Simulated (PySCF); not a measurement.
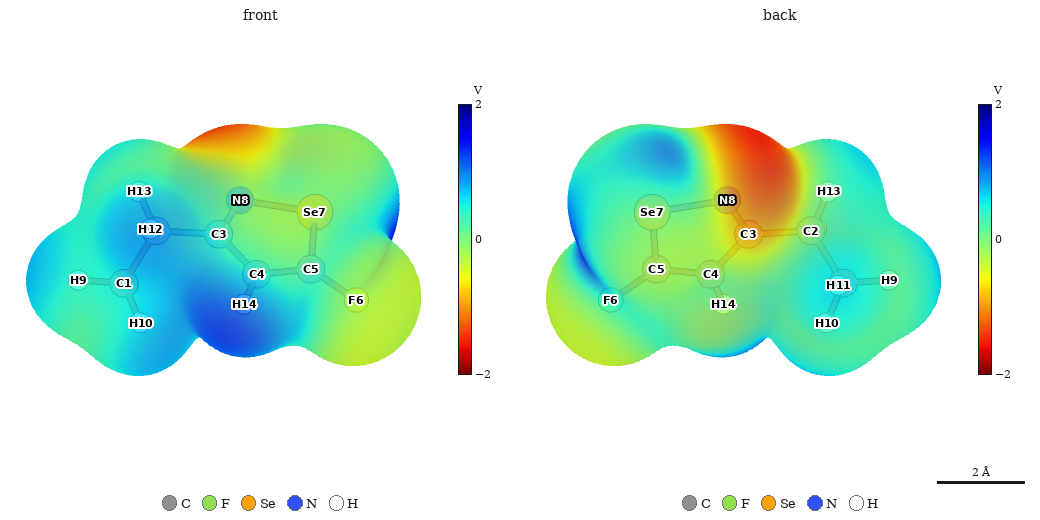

C5H6FNSe (SMILES CCc1cc(F)[se]n1). The molecular electrostatic potential painted on the density surface at 0.002 e/bohr³, seen from the front and from behind; red is negative and blue positive.

Geometry: GFN2-xTB.

Theory: PySCF 2.14.0, PBE0/def2-SVPD, SCF density, gas phase.

```yaml
atoms:
  - { symbol: C, position_ang: [-1.8800, -0.1124, -0.5894] }
  - { symbol: C, position_ang: [-1.0986, 0.2900, 0.6624] }
  - { symbol: C, position_ang: [0.3608, 0.4115, 0.3590] }
  - { symbol: C, position_ang: [1.1926, -0.7118, 0.1002] }
  - { symbol: C, position_ang: [2.4625, -0.3175, -0.1783] }
  - { symbol: F, position_ang: [3.4880, -1.1166, -0.4606] }
  - { symbol: Se, position_ang: [2.6328, 1.5328, -0.1169] }
  - { symbol: N, position_ang: [0.9002, 1.5968, 0.2983] }
  - { symbol: H, position_ang: [-2.9390, -0.1931, -0.3587] }
  - { symbol: H, position_ang: [-1.5339, -1.0711, -0.9683] }
  - { symbol: H, position_ang: [-1.7501, 0.6342, -1.3687] }
  - { symbol: H, position_ang: [-1.2418, -0.4612, 1.4423] }
  - { symbol: H, position_ang: [-1.4560, 1.2521, 1.0291] }
  - { symbol: H, position_ang: [0.8618, -1.7340, 0.1274] }
```

### Which sites attract a positive test charge, and which a negative one?

A positive charge is drawn to the negative regions and a negative charge to the positive ones. The most negative region (about −1.5 V) lies over N8, the most positive (about +1.4 V) over Se7 and H14. N8 is a likely acceptor of a hydrogen bond.

### What dipole moment does the calculation give?

Its dipole moment is 1.47 D.

Time and hardware: the TDDFT PBE0/def2-SVPD run behind this (14 atoms in its input) took 62 s of wall time on one thread of Arm Neoverse V2, with a peak memory of 0.98 GiB. The host was shared, so the time is rough.
